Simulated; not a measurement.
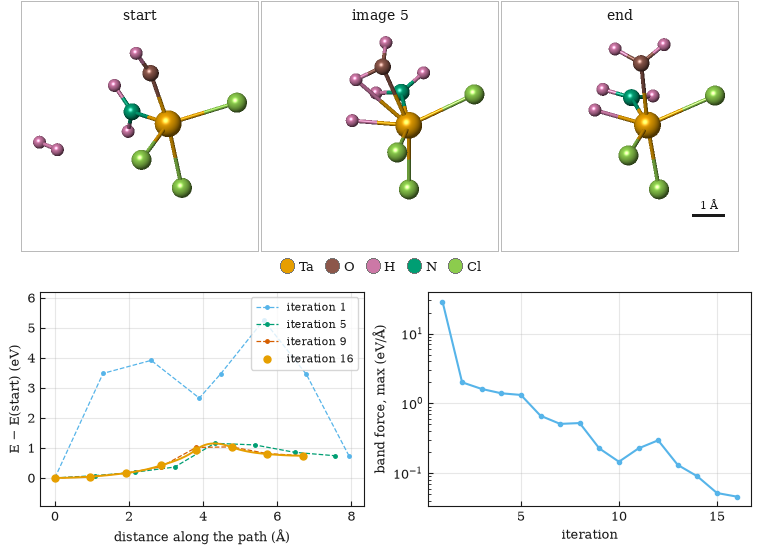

A search for the minimum-energy path of TaNH₅OCl₃, made up at the start of TaNH₃OCl₃ and H$_{2}$ by the nudged elastic band. Images are numbered from 0 (start) to 7 (end). The plot follows the band through its iterations. Style: ball-and-stick. Shown from a free direction.

All numbers below come from RKS PBE-D4/def2-SVP. Settings: 6 movable images; no climbing image; force threshold 0.05 eV/Å; iteration limit 60; starting path through a guess of the saddle point.

Question: Judge this run.

Answer: The run is converged, with reservations. The band converged in 16 iterations. The largest component of the band force went from 29 to 0.046 eV/Å. No image climbed, so unless symmetry puts the highest image on the saddle point, the true maximum along this path can be higher. The first iteration put the highest image at 5.26 eV. Forward barrier 1.03 eV, backward barrier 0.29 eV, with image 5 at the top; the reaction energy is +0.74 eV.

Limits of the set-up: the start holds two separate molecules, 3.0 Å apart at their closest, whose relative position is a soft coordinate.

Time and hardware: the PBE-D4/def2-SVP path search behind this (11 atoms in its input) took 3.5 min of wall time on 4 threads of Arm Neoverse V2, with a peak memory of 0.22 GiB. Launch command: `dft run input.yaml --threads 4 --pin off --max-ram 5120MiB --backend cpu --events-out ev --progress --plain --runs-dir out`. The host was shared, and the program was a development build.
